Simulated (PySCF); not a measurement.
# C3H6B2: NMR shifts at several levels of theory, part 2 of 2

PySCF 2.14.0. Atoms count from 0. The steps go on from the part before.

**9. Shielding tensors: wB97X-D/pcSseg-2**

Job settings and geometry (Å):

```
{"job": {"kind": "nmr", "xc": "wB97X-D", "basis": "pcSseg-2", "pop": false}, "charge": 0, "multiplicity": 1}
B     -1.841658     0.578562     0.328667
C     -1.012236     0.633995    -0.990422
B      0.028150    -0.529411    -0.845121
C      1.363237    -0.327121    -0.150165
C      2.435153    -0.169922     0.411056
H     -1.505897     1.225068     1.293847
H     -2.808235    -0.143538     0.420798
H     -1.656060     0.423421    -1.858165
H     -0.479155     1.594383    -1.066447
H     -0.232902    -1.637255    -1.255226
H      3.380289    -0.032654     0.906031
```

Level: GIAO wB97X-D/pcSseg-2 NMR shielding, non-relativistic, gas phase.

Output:

```text
coarse grid: 9152 points
cycle   1  E = -167.4974034930  dE =  3.969e-01  |g| = 3.530e-01  |ddm| = 2.265e+00
cycle   2  E = -167.5174660694  dE = -2.006e-02  |g| = 2.548e-01  |ddm| = 5.440e-01
cycle   3  E = -167.5316789198  dE = -1.421e-02  |g| = 8.113e-02  |ddm| = 2.490e-01
cycle   4  E = -167.5330647514  dE = -1.386e-03  |g| = 3.766e-02  |ddm| = 1.022e-01
cycle   5  E = -167.5334311584  dE = -3.664e-04  |g| = 3.658e-03  |ddm| = 4.033e-02
cycle   6  E = -167.5334368190  dE = -5.661e-06  |g| = 1.588e-03  |ddm| = 5.536e-03
final grid: 88272 points
cycle   7  E = -167.5411457016  dE = -1.729e-04  |g| = 5.460e-03  |ddm| = 9.222e-02
cycle   8  E = -167.5411493061  dE = -3.605e-06  |g| = 4.067e-03  |ddm| = 7.484e-03
cycle   9  E = -167.5411531869  dE = -3.881e-06  |g| = 7.351e-04  |ddm| = 2.650e-03
cycle  10  E = -167.5411532731  dE = -8.618e-08  |g| = 6.231e-04  |ddm| = 1.356e-03
cycle  11  E = -167.5411533738  dE = -1.007e-07  |g| = 7.897e-05  |ddm| = 5.713e-04
cycle  12  E = -167.5411533787  dE = -4.924e-09  |g| = 2.817e-05  |ddm| = 1.594e-04
cycle  13  E = -167.5411533795  dE = -7.605e-10  |g| = 1.017e-05  |ddm| = 5.695e-05
converged SCF energy = -167.5411533795

GIAO shielding tensors (ppm)
atom      isotropic    diamagn.    paramagn.     s11        s22        s33       span
  0 B       14.269     192.337    -178.068    -58.256    -27.216    128.279    186.535
  1 C      124.863     244.902    -120.039     28.694    145.682    200.213    171.520
  2 B       32.017     195.651    -163.634    -44.420     13.964    126.506    170.927
  3 C       86.366     262.701    -176.335    -27.694    -18.880    305.672    333.366
  4 C       45.949     264.687    -218.737     -0.836     20.050    118.634    119.470
  5 H       23.893      30.276      -6.383     16.887     26.664     28.129     11.242
  6 H       23.874      29.016      -5.142     17.389     26.990     27.243      9.853
  7 H       27.323      27.773      -0.450     25.493     27.244     29.232      3.739
  8 H       27.615      30.335      -2.720     25.632     26.807     30.405      4.773
  9 H       24.854      28.751      -3.896     21.823     25.311     27.429      5.606
 10 H       26.333      33.029      -6.696     24.327     24.960     29.711      5.385
```

Wall time 61 s (1 thread of Arm Neoverse N1, shared host); peak memory 1.1 GiB.

Key values: δ C4 138.5, C3 98.0, C1 59.6, B0 85.7, H5 7.47, H9 6.50 ppm (means over like atoms).

**10. NMR shieldings: LC-wPBE/pcSseg-2**

Same as in step 9 but for these lines:

```diff
@@ -1,2 +1,2 @@
-{"job": {"kind": "nmr", "xc": "wB97X-D", "basis": "pcSseg-2", "pop": false}, "charge": 0, "multiplicity": 1}
+{"job": {"kind": "nmr", "xc": "LC-wPBE", "basis": "pcSseg-2", "pop": false}, "charge": 0, "multiplicity": 1}
 B     -1.841658     0.578562     0.328667
```

With the program's defaults for keys left out, this is: GIAO LC-wPBE/pcSseg-2 NMR shielding, non-relativistic, gas phase.

Output:

```text
coarse grid: 9152 points
cycle   1  E = -167.4180377050  dE =  4.763e-01  |g| = 3.366e-01  |ddm| = 2.201e+00
cycle   2  E = -167.4456997786  dE = -2.766e-02  |g| = 1.933e-01  |ddm| = 4.779e-01
cycle   3  E = -167.4534071084  dE = -7.707e-03  |g| = 7.851e-02  |ddm| = 2.224e-01
cycle   4  E = -167.4548345721  dE = -1.427e-03  |g| = 3.322e-02  |ddm| = 9.737e-02
cycle   5  E = -167.4551192075  dE = -2.846e-04  |g| = 3.529e-03  |ddm| = 3.456e-02
cycle   6  E = -167.4551264137  dE = -7.206e-06  |g| = 1.410e-03  |ddm| = 7.020e-03
final grid: 88272 points
cycle   7  E = -167.4613126679  dE = -9.400e-05  |g| = 4.164e-03  |ddm| = 6.224e-02
cycle   8  E = -167.4613154927  dE = -2.825e-06  |g| = 2.561e-03  |ddm| = 5.053e-03
cycle   9  E = -167.4613169938  dE = -1.501e-06  |g| = 3.350e-04  |ddm| = 2.065e-03
cycle  10  E = -167.4613170401  dE = -4.626e-08  |g| = 1.284e-04  |ddm| = 7.604e-04
cycle  11  E = -167.4613170475  dE = -7.431e-09  |g| = 6.699e-05  |ddm| = 1.715e-04
cycle  12  E = -167.4613170501  dE = -2.626e-09  |g| = 3.675e-05  |ddm| = 1.082e-04
cycle  13  E = -167.4613170512  dE = -1.036e-09  |g| = 1.034e-05  |ddm| = 5.616e-05
cycle  14  E = -167.4613170513  dE = -1.452e-10  |g| = 3.349e-06  |ddm| = 2.507e-05
converged SCF energy = -167.4613170513

GIAO shielding tensors (ppm)
atom      isotropic    diamagn.    paramagn.     s11        s22        s33       span
  0 B        4.612     191.165    -186.553    -73.730    -44.113    131.679    205.409
  1 C      127.366     243.826    -116.460     28.371    149.583    204.144    175.773
  2 B       23.915     194.504    -170.588    -59.072      1.198    129.619    188.690
  3 C       90.037     262.679    -172.642    -29.392    -18.216    317.717    347.109
  4 C       44.326     266.307    -221.981     -3.718     17.070    119.625    123.342
  5 H       23.568      30.113      -6.544     16.158     26.543     28.004     11.846
  6 H       23.561      29.026      -5.465     16.680     26.854     27.150     10.470
  7 H       27.139      27.987      -0.848     25.177     27.162     29.078      3.901
  8 H       27.423      30.247      -2.823     25.338     26.721     30.211      4.873
  9 H       24.633      28.911      -4.278     21.183     25.236     27.479      6.297
 10 H       26.374      32.306      -5.932     24.302     24.953     29.866      5.563
```

It took 76 s on 1 thread of Arm Neoverse N1, shared host; peak memory 1 GiB.

Key values: δ C4 144.0, C3 98.3, C1 60.9, B0 94.3, H5 7.75, H9 6.68 ppm (means over like atoms).

**11. Shielding tensors: PBE0/STO-3G**

Same as in step 10 but for these lines:

```diff
@@ -1,2 +1,2 @@
-{"job": {"kind": "nmr", "xc": "LC-wPBE", "basis": "pcSseg-2", "pop": false}, "charge": 0, "multiplicity": 1}
+{"job": {"kind": "nmr", "xc": "PBE0", "basis": "STO-3G", "pop": true}, "charge": 0, "multiplicity": 1}
 B     -1.841658     0.578562     0.328667
```

With the program's defaults for keys left out, this is: GIAO PBE0/STO-3G NMR shielding, non-relativistic, gas phase.

Output:

```text
coarse grid: 9152 points
cycle   1  E = -165.2714153076  dE =  2.838e-01  |g| = 2.727e-01  |ddm| = 4.193e+00
cycle   2  E = -165.2588840501  dE =  1.253e-02  |g| = 3.670e-01  |ddm| = 7.206e-01
cycle   3  E = -165.2906375649  dE = -3.175e-02  |g| = 1.441e-01  |ddm| = 4.662e-01
cycle   4  E = -165.2966204026  dE = -5.983e-03  |g| = 1.929e-02  |ddm| = 1.635e-01
cycle   5  E = -165.2967283838  dE = -1.080e-04  |g| = 3.370e-03  |ddm| = 2.434e-02
cycle   6  E = -165.2967326186  dE = -4.235e-06  |g| = 6.502e-04  |ddm| = 6.003e-03
final grid: 88272 points
cycle   7  E = -165.2858932338  dE = -6.733e-06  |g| = 2.994e-03  |ddm| = 1.190e-02
cycle   8  E = -165.2858920704  dE =  1.163e-06  |g| = 3.715e-03  |ddm| = 7.792e-03
cycle   9  E = -165.2858954403  dE = -3.370e-06  |g| = 1.636e-03  |ddm| = 5.021e-03
cycle  10  E = -165.2858961813  dE = -7.410e-07  |g| = 1.208e-04  |ddm| = 1.641e-03
cycle  11  E = -165.2858961861  dE = -4.828e-09  |g| = 8.811e-06  |ddm| = 1.695e-04
cycle  12  E = -165.2858961862  dE = -4.349e-11  |g| = 3.400e-06  |ddm| = 2.244e-05
converged SCF energy = -165.2858961862

GIAO shielding tensors (ppm)
atom      isotropic    diamagn.    paramagn.     s11        s22        s33       span
  0 B       39.385     196.448    -157.064    -32.438     -2.911    153.503    185.940
  1 C      190.720     246.677     -55.957    125.499    204.256    242.404    116.905
  2 B       58.851     196.752    -137.901    -11.525     37.876    150.200    161.725
  3 C      160.011     264.822    -104.811     89.460     96.192    294.381    204.922
  4 C      118.316     265.168    -146.851    101.629    113.517    139.802     38.173
  5 H       25.311      31.762      -6.452     18.567     27.935     29.429     10.862
  6 H       25.390      30.511      -5.121     19.138     28.108     28.923      9.785
  7 H       28.782      29.052      -0.270     26.348     27.158     32.841      6.493
  8 H       28.977      30.881      -1.905     26.267     27.690     32.973      6.706
  9 H       26.196      30.744      -4.548     23.010     27.290     28.289      5.279
 10 H       26.977      30.696      -3.718     25.042     25.497     30.392      5.351
```

It took 3.8 s on 1 thread of Arm Neoverse N1, shared host; peak memory 0.49 GiB.

In short: δ C4 116.4, C3 74.7, C1 44.0, B0 89.4, H5 7.25, H9 6.41 ppm (means over like atoms).

**12. Nuclear shieldings: PBE0/6-31G**

Same as in step 11 but for these lines:

```diff
@@ -1,2 +1,2 @@
-{"job": {"kind": "nmr", "xc": "PBE0", "basis": "STO-3G", "pop": true}, "charge": 0, "multiplicity": 1}
+{"job": {"kind": "nmr", "xc": "PBE0", "basis": "6-31G", "pop": true}, "charge": 0, "multiplicity": 1}
 B     -1.841658     0.578562     0.328667
```

Level: GIAO PBE0/6-31G NMR shielding, non-relativistic, gas phase.

Output:

```text
coarse grid: 9152 points
cycle   1  E = -167.2749743032  dE =  3.016e-01  |g| = 3.585e-01  |ddm| = 3.044e+00
cycle   2  E = -167.2600033651  dE =  1.497e-02  |g| = 4.333e-01  |ddm| = 7.786e-01
cycle   3  E = -167.3052518858  dE = -4.525e-02  |g| = 1.617e-01  |ddm| = 5.120e-01
cycle   4  E = -167.3121823218  dE = -6.930e-03  |g| = 2.796e-02  |ddm| = 1.609e-01
cycle   5  E = -167.3123810369  dE = -1.987e-04  |g| = 7.866e-03  |ddm| = 3.637e-02
cycle   6  E = -167.3123995345  dE = -1.850e-05  |g| = 1.287e-03  |ddm| = 1.069e-02
cycle   7  E = -167.3124001068  dE = -5.723e-07  |g| = 2.595e-04  |ddm| = 2.125e-03
final grid: 88272 points
cycle   8  E = -167.2759023500  dE = -1.185e-05  |g| = 5.320e-03  |ddm| = 1.616e-02
cycle   9  E = -167.2759025520  dE = -2.020e-07  |g| = 5.436e-03  |ddm| = 1.122e-02
cycle  10  E = -167.2759106736  dE = -8.122e-06  |g| = 5.374e-04  |ddm| = 5.377e-03
cycle  11  E = -167.2759107485  dE = -7.488e-08  |g| = 1.922e-04  |ddm| = 6.389e-04
cycle  12  E = -167.2759107576  dE = -9.107e-09  |g| = 7.360e-05  |ddm| = 2.387e-04
cycle  13  E = -167.2759107590  dE = -1.393e-09  |g| = 1.449e-05  |ddm| = 7.738e-05
cycle  14  E = -167.2759107591  dE = -7.361e-11  |g| = 1.796e-06  |ddm| = 2.108e-05
converged SCF energy = -167.2759107591

GIAO shielding tensors (ppm)
atom      isotropic    diamagn.    paramagn.     s11        s22        s33       span
  0 B       33.927     194.377    -160.450    -32.357     -7.523    141.659    174.016
  1 C      137.959     253.064    -115.105     43.481    161.359    209.036    165.555
  2 B       50.862     197.288    -146.426    -17.779     33.469    136.896    154.675
  3 C      106.927     256.697    -149.770     11.042     14.165    295.575    284.533
  4 C       71.111     278.203    -207.092     36.527     53.303    123.501     86.974
  5 H       23.850      30.262      -6.412     16.607     26.415     28.527     11.920
  6 H       23.869      29.665      -5.796     17.130     26.357     28.120     10.990
  7 H       28.082      29.785      -1.703     26.539     27.191     30.517      3.978
  8 H       28.290      31.089      -2.799     26.448     26.837     31.586      5.138
  9 H       25.028      29.334      -4.305     21.872     26.379     26.833      4.961
 10 H       27.124      29.598      -2.474     25.690     26.192     29.490      3.801
```

Wall time 6.9 s (1 thread of Arm Neoverse N1, shared host); peak memory 0.49 GiB.

In short: δ C4 128.4, C3 92.6, C1 61.6, B0 79.2, H5 8.75, H9 7.58 ppm (means over like atoms).

**13. Side by side: NMR shifts**

Shifts (ppm) of some atoms, chosen among heavy atoms and hydrogens apart, means over like atoms, with basis size and wall time:

```csv
run,C4,C3,C1,H5,H9,B0,B2,functions,time
PBE0/pcSseg-2,140.1,101.9,65.0,7.67,6.65,89.8,69.8,264,49 s
mPW1PW91/pcSseg-2,139.5,101.4,63.9,7.60,6.60,89.0,69.3,264,48 s
WP04/pcSseg-2,128.1,95.4,52.9,6.57,5.82,84.2,66.9,264,48 s
B97-2/pcSseg-2,134.5,99.2,60.6,7.43,6.50,84.8,66.3,264,48 s
BHandHLYP/pcSseg-2,139.4,94.8,57.4,7.37,6.39,88.8,70.5,264,48 s
CAM-B3LYP/pcSseg-2,140.3,99.3,63.2,7.66,6.59,93.6,73.3,264,64 s
wB97X-D/pcSseg-2,138.5,98.0,59.6,7.47,6.50,85.7,67.9,264,61 s
LC-wPBE/pcSseg-2,144.0,98.3,60.9,7.75,6.68,94.3,75.0,264,76 s
PBE0/STO-3G,116.4,74.7,44.0,7.25,6.41,89.4,69.9,31,3.8 s
PBE0/6-31G,128.4,92.6,61.6,8.75,7.58,79.2,62.3,57,6.9 s
```

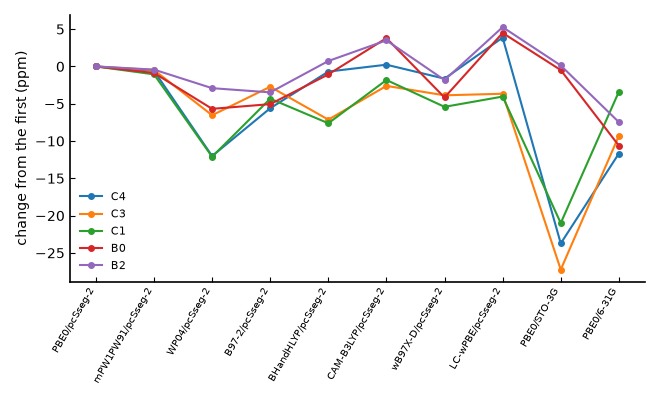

How five of the tabulated atoms move from run to run.

**14. Results**

What follows sums up all 2 parts.

```
                                                              quantity                                             value
                                                           point group                                                C1
                                  rotational constants (main isotopes)                             13.27, 2.70, 2.48 GHz
                                13C shifts against TMS (PBE0/pcSseg-2)                            140.1, 101.9, 65.0 ppm
1H shifts against TMS (PBE0/pcSseg-2, means over atoms taken as alike)                        7.67, 6.65, 5.18, 4.21 ppm
                           11B shifts against BF3·OEt2 (PBE0/pcSseg-2)                                    89.8, 69.8 ppm
                                              range of the shift of C4                                116.4 to 144.0 ppm
                                         property runs in this session  10, of which 0 failed and 1 gave unsound results
```

Single values in the summary come from the first run of each kind that ended normally (PBE0/pcSseg-2), which need not be the best level. Relaxing lowered the energy by 0.289 eV in 8 steps; the close pair that moved most is C3–C4, from 1.169 to 1.220 Å. At PBE0/pcSseg-2: The largest span, 324 ppm, is at C3, where the paramagnetic term is -182 ppm. In ppm, C4 moves most: its shift spreads over 27.6 ppm, from 116.4 (PBE0/STO-3G) to 144.0 (LC-wPBE/pcSseg-2). A minimal basis is unusable for shieldings, so that end is no result.
